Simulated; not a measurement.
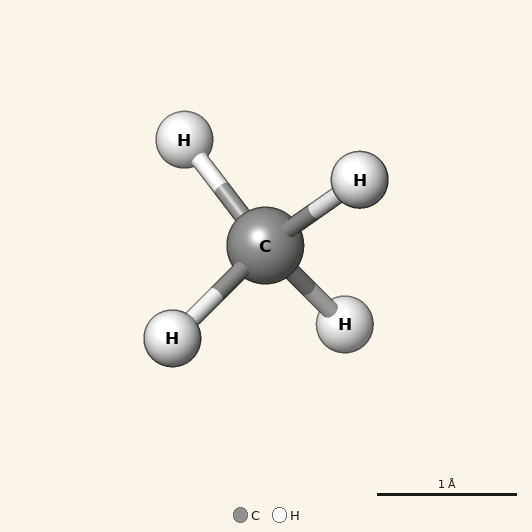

Ball-and-stick drawing of a structure. Every bond is drawn as one stick, whatever its order.

Computed geometry: PBE0-D4/def2-TZVP optimisation.

Count the atoms of each element.

CH₄, 5 atoms: 1 carbon and 4 hydrogen.

How many sets of symmetry-equivalent atoms are there?

2: 1 C, 4 H.

How many bonds of each kind are drawn?

4 C–H. Sticks follow a distance rule.

The parts below concern this one geometry. Atoms keep their numbers from picture to picture.

**Electronic properties**

Method: RKS PBE0-D4/def2-TZVPP.

Estimate the HOMO energy (Kohn–Sham orbital).

−10.98 eV.

What is the HOMO–LUMO gap?

12.68 eV.

**Vibrations**

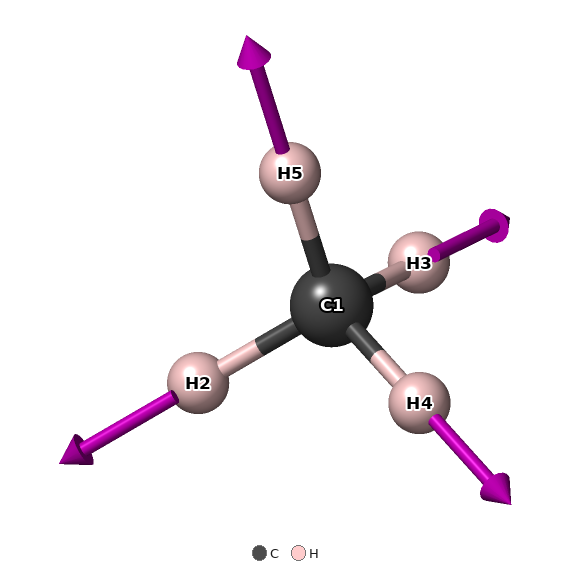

The arrows show one normal mode. Harmonic vibrations computed with RKS PBE0-D4/def2-TZVP at a stationary point of the same level.

What kind of motion is it?

Mostly in-phase stretching of 4 C–H bonds.

At what wavenumber does it lie?

3047 cm⁻¹; it is mode 6 of 9 counted from the lowest.

**Charges**

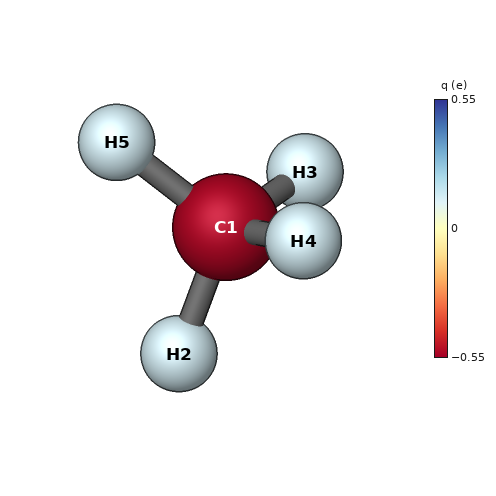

Atoms are coloured by their Mulliken charges. Level of theory: RKS PBE0-D4/def2-TZVP.

Give the Mulliken charges atom by atom.

| atom | value (e) |
| --- | --- |
| C1 | −0.53 |
| H2 | 0.13 |
| H3 | 0.13 |
| H4 | 0.13 |
| H5 | 0.13 |

**Thermal motion**

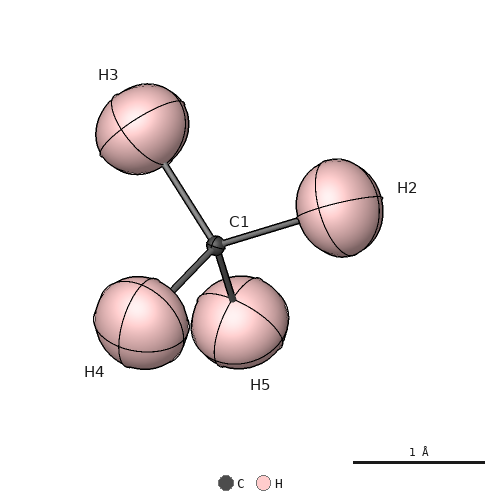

Displacement ellipsoids at the 50 % level, enlarged 3 times, from the internal vibrations of the free molecule (harmonic, no overall translation or rotation; no half-axis is drawn under 0.075 Å). Vibrations computed with RKS PBE0-D4/def2-TZVP. Temperature: 100 K.

List U_eq and the three principal root-mean-square amplitudes for each kind of atom.

```
          atom  U_eq (Å²)   rms amplitudes (Å)
            C1    0.00021  0.014, 0.014, 0.014
H2, H3, H4, H5     0.0061  0.071, 0.081, 0.081
```

Mulliken values depend strongly on the basis set and can even reverse the polarity of a bond.

Wall time of the runs with 5 atoms in the input: PBE0-D4/def2-TZVPP, 0.2 s; PBE0-D4/def2-TZVP relaxation, 0.85 s; PBE0-D4/def2-TZVP vibrational analysis, 1.2 s. They ran on 4 threads of Arm Neoverse V2. Launch command: `dft run in.yaml --threads 4 --pin off --events-out ev --progress --plain --max-ram 9574MiB`. The times give a sense of scale, and aren't a controlled comparison. The hosts were shared, and the program was a development build.
